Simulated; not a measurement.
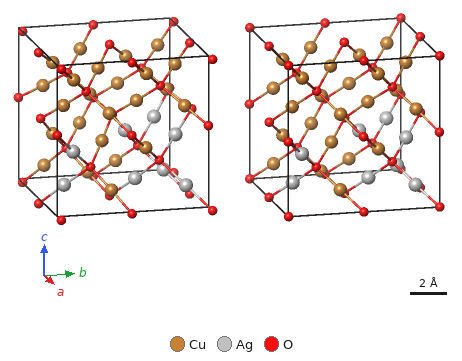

Two geometries of crystalline Cu24Ag8O16 (a generated structure, set up in P1), drawn at one scale. One is the start of a relaxation, the other its converged end. A ball-and-stick model of the cell of the calculation, seen slightly off an axis.

Theory: DFT, PBEsol, PAW, plane waves. (plane-wave cutoff 420 eV; k-point mesh 1 × 1 × 1; mesh shifted by (0.25, 0.25, 0.25); no spin polarisation; cell relaxed at fixed shape; force threshold 0.03 eV/Å; at most 80 steps)

### Which geometry has the lower energy?

The left one is the relaxed one. Over 5 geometry steps the energy falls by 111 meV per atom. Largest force component: 5.1 eV/Å at the start, 0.019 eV/Å at the end. The pressure goes from 2.44 to −0.04 GPa. The largest move is that of an O atom, 0.37 Å roughly along +c. By element the largest moves are O 0.37 Å, Ag 0.28 Å, Cu 0.23 Å. The cell stays as it was. Some distances before and after: Ag–O 1.837 → 2.059 Å, Ag–O 1.907 → 2.114 Å, Ag–O 1.859 → 2.057 Å, Ag–O 1.881 → 2.075 Å. Among the angles between lasting bonds that change: Cu–O–Cu 108.0° → 120.8°, Cu–O–Cu 107.2° → 118.7°, Cu–O–Ag 110.9° → 100.0°. The space group stays P1 (No. 1).

Time and hardware: the run behind this (48 atoms in its input) took 12 s of wall time on one NVIDIA GB300 GPU, with 8 threads of Arm Neoverse V2. The command was `dft run in.yaml --threads 8 --pin off --max-ram 118750MiB --runs-dir r --events-out ev --progress --plain --backend cuda --devices 0,`. The host was shared, and the program was a development build.
